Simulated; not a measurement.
# VBr3: the cost of one run

Method: DFT PBE+U (U_eff = 3.2 eV on V 3d), scalar-relativistic, plane waves, PAW.

These runs use a low cutoff (300 eV) and a coarse mesh on purpose, to show what cheap settings give: their numbers aren't properties of the material.

The runs add the D3(BJ) dispersion term to the functional named.

**1. The starting structure**

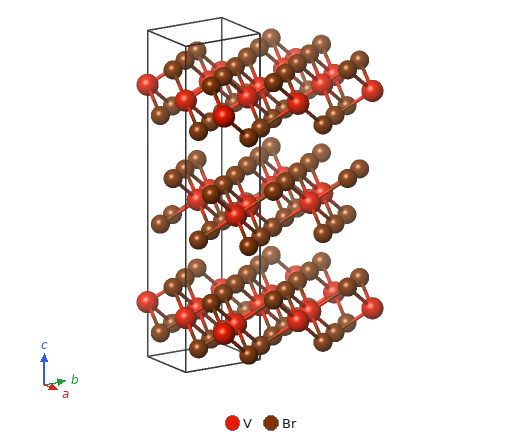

Start, viewed slightly off an axis; vanadium red, bromine brown. 2×2×1 cells are drawn. The cell drawn here is the conventional one.

Coordinates:

```
V Br
1.0
     3.18555    1.83918    6.12543
    -3.18555    1.83918    6.12543
     0.00000   -3.67836    6.12543
V Br
2 6
Direct
  0.16667 0.16667 0.16667
  0.83333 0.83333 0.83333
  0.75533 0.08867 0.42200
  0.42200 0.75533 0.08867
  0.08867 0.42200 0.75533
  0.57800 0.24467 0.91133
  0.91133 0.57800 0.24467
  0.24467 0.91133 0.57800
```

The moments start at V 2.00 μB.

**2. First run, at the start cell**

File input.yaml:

```yaml
crystal:
  lattice:
    - [3.18555, 1.83917815, 6.12543333]
    - [-3.18555, 1.83917815, 6.12543333]
    - [0.0, -3.6783563, 6.12543333]
  atoms:
    - { symbol: V, position: [0.16666667, 0.16666667, 0.16666667], spin: 2.0 }
    - { symbol: V, position: [0.83333333, 0.83333333, 0.83333333], spin: 2.0 }
    - { symbol: Br, position: [0.75533333, 0.08866667, 0.422] }
    - { symbol: Br, position: [0.422, 0.75533333, 0.08866667] }
    - { symbol: Br, position: [0.08866667, 0.422, 0.75533333] }
    - { symbol: Br, position: [0.578, 0.24466667, 0.91133333] }
    - { symbol: Br, position: [0.91133333, 0.578, 0.24466667] }
    - { symbol: Br, position: [0.24466667, 0.91133333, 0.578] }
basis:
  ecutwfc: 300
  ecutrho_ratio: 4
kpoints:
  mp_grid: { grid: [3, 3, 3] }
hamiltonian:
  xc: pbe
  hubbard: { sites: [{ species: V, l: d, u_eff: 3.25 }] }
  dispersion: d3bj
scf:
  occupations: { method: gaussian, width: 0.05 }
output:
  forces: true
  stress: true
  eigenvalues: true
  populations: true
  hubbard: { sites: [{ species: V, l: d }] }
magnetization:
  spin_polarized: true
```

The run is started by

```
$ dft run input.yaml --threads 4 --pin off --max-ram 10240MiB --backend cpu --events-out ev --progress --plain --runs-dir out
```

**Question.** How long does this run take on 4 threads of Arm Neoverse V1, shared host, and how much memory does it need?

About 22 s, with a peak of 0.88 GiB.
